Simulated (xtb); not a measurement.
# GFN2-xTB (GBSA ch2cl2, surface grid extreme) run of SnH4O (SMILES [OH][SnH3])

Wanted: a structure relaxation of SnH4O. 

The calculation is run with xtb 6.7.1.

3 further runs of the same task are left out: 3 set aside as unsound or not needed.

**1. The system as given**

The species is SnH4O (6 atoms), meant as a singlet with charge 0. As SMILES, `[OH][SnH3]`. The shape was relaxed beforehand at GFN2-xTB. The run starts from this shape.

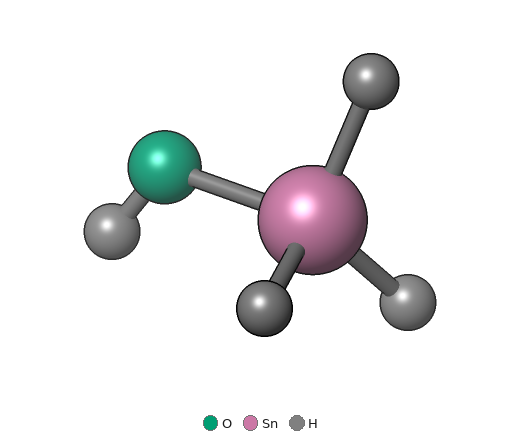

Viewed from a chosen angle; oxygen teal, tin pink, hydrogen grey.

**2. A structure relaxation at GFN2-xTB (GBSA ch2cl2, surface grid extreme)**

Contents of input.inp:

```
$chrg 0
$spin 0
$gbsa
   gbsagrid=extreme
$end
```

Contents of geom.xyz:

```xyz
6
H4OSn
O      0.87623000    -0.70980500     0.91281900
Sn    -0.30191000     0.36707000    -0.18723100
H      1.16252400    -1.55489400     0.57420600
H     -1.70187100    -0.49414900    -0.46295200
H      0.48005700     0.71271500    -1.61784000
H     -0.51503000     1.67907400     0.78099700
```

Run with:

```sh
$ xtb geom.xyz --gbsa ch2cl2 --input input.inp --opt > geom.out 2> xtb.err
```

What it wrote:

```text
* xtb version 6.7.1
[...]
      * Solvation model:               GBSA
        Solvent                        ch2cl2
[...]
        Solvent mass                       8.4930E+01 g/mol
[...]
          :  # basis functions                  18          :
[...]
          :  # electrons                        14          :
[...]
          :  Hamiltonian                  GFN2-xTB          :
[...]
          :  net charge                          0          :
          :  unpaired electrons                  0          :
[...]
   *** convergence criteria satisfied after 11 iterations ***
[...]
   *** GEOMETRY OPTIMIZATION CONVERGED AFTER 7 ITERATIONS ***
[...]
   *** convergence criteria satisfied after 3 iterations ***
[...]
         ::                     SUMMARY                     ::
         :::::::::::::::::::::::::::::::::::::::::::::::::::::
         :: total energy              -8.182722232853 Eh    ::
         :: total w/o Gsasa/hb        -8.179214249640 Eh    ::
         :: gradient norm              0.000104264991 Eh/a0 ::
         :: HOMO-LUMO gap              6.771450946377 eV    ::
         ::.................................................::
         :: SCC energy                -8.214406243840 Eh    ::
         :: -> isotropic ES            0.038603958812 Eh    ::
         :: -> anisotropic ES         -0.001402939452 Eh    ::
         :: -> anisotropic XC         -0.000258643919 Eh    ::
         :: -> dispersion             -0.001898392861 Eh    ::
         :: -> Gsolv                  -0.008205618410 Eh    ::
         ::    -> Gelec               -0.004697635196 Eh    ::
         ::    -> Gsasa               -0.007948812387 Eh    ::
         ::    -> Ghb                  0.000000000000 Eh    ::
         ::    -> Gshift               0.004440829173 Eh    ::
[...]
         7        2.0000           -0.4374217             -11.9028 (HOMO)
         8                         -0.1885754              -5.1314 (LUMO)
[...]
     #   Z          covCN         q      C6AA      α(0)
     1   8 O        1.577    -0.548    23.996     6.610
     2  50 Sn       3.588     0.176   326.710    33.014
     3   1 H        0.819     0.290     0.749     1.359
     4   1 H        0.934     0.024     2.669     2.554
     5   1 H        0.934     0.024     2.668     2.554
     6   1 H        0.936     0.033     2.537     2.490
[...]
     #   Z sym  total        # sym  WBO       # sym  WBO       # sym  WBO
 ---------------------------------------------------------------------------
     1   8 O    2.059 --     2 Sn   0.942     3 H    0.907
     2  50 Sn   3.070 --     1 O    0.942     6 H    0.715     4 H    0.704
                             5 H    0.704
     3   1 H    0.916 --     1 O    0.907
     4   1 H    0.999 --     2 Sn   0.704     5 H    0.111     6 H    0.110
     5   1 H    0.999 --     2 Sn   0.704     4 H    0.111     6 H    0.110
     6   1 H    0.999 --     2 Sn   0.715     5 H    0.110     4 H    0.110
 ---------------------------------------------------------------------------
[...]
molecular dipole:
                 x           y           z       tot (Debye)
 q only:       -0.469       0.127      -0.754
   full:       -0.362      -0.079      -0.767       2.165
molecular quadrupole (traceless):
[...]
          | TOTAL ENERGY               -8.182722232853 Eh   |
          | GRADIENT NORM               0.000104264991 Eh/α |
          | HOMO-LUMO GAP               6.771450946377 eV   |
           -------------------------------------------------
[...]
```

Standard error:

```text
normal termination of xtb
```

Wall time 0.055 s (1 thread of Intel Xeon at 2.70GHz, shared host).

Step by step:

```
step  energy from the first frame kept (eV)
   0                                 0.0000
   1                                -0.0021
   2                                -0.0050
   3                                -0.0054
   4                                -0.0053
   5                                -0.0055
   6                                -0.0055
```

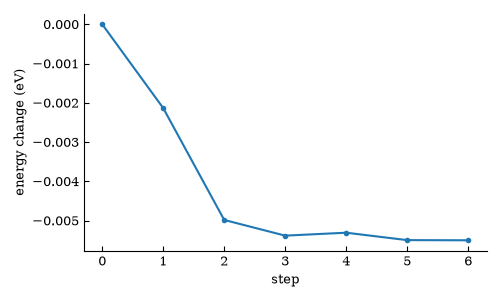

Energy along the run.

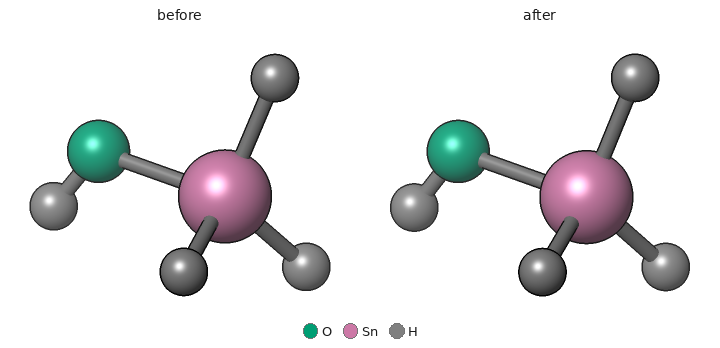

Before and after, at one scale.

After the run. Bond lengths: O1–Sn2 1.966 Å, O1–H3 0.956 Å, Sn2–H4 1.664 Å, Sn2–H5 1.664 Å, Sn2–H6 1.647 Å. Angles: O1–Sn2–H4 107.2°, O1–Sn2–H5 107.2°, O1–Sn2–H6 100.1°, Sn2–O1–H3 117.0°, H4–Sn2–H5 112.3°, H4–Sn2–H6 114.3°, H5–Sn2–H6 114.3°.

**3. Outcome**

Level: GFN2-xTB (GBSA ch2cl2, surface grid extreme).

| quantity | value |
| --- | --- |
| total energy at the end | -8.18272 Eh |
| dipole moment | 2.17 D |
| HOMO energy | -11.90 eV |
| LUMO energy | -5.13 eV |
| HOMO–LUMO gap | 6.77 eV |
| dispersion energy | -4.98 kJ/mol |
| solvent term in the energy | -21.5 kJ/mol |
| mean polarisability (D4 model) | 48.6 bohr³ |

In words: At the final geometry: Bond lengths: O1–Sn2 1.966 Å, O1–H3 0.956 Å, Sn2–H4 1.664 Å, Sn2–H5 1.664 Å, Sn2–H6 1.647 Å. Angles: O1–Sn2–H4 107.2°, O1–Sn2–H5 107.2°, O1–Sn2–H6 100.1°, Sn2–O1–H3 117.0°, H4–Sn2–H5 112.3°, H4–Sn2–H6 114.3°, H5–Sn2–H6 114.3°. The optimisation took 7 steps and changed the energy by -0.006 eV.
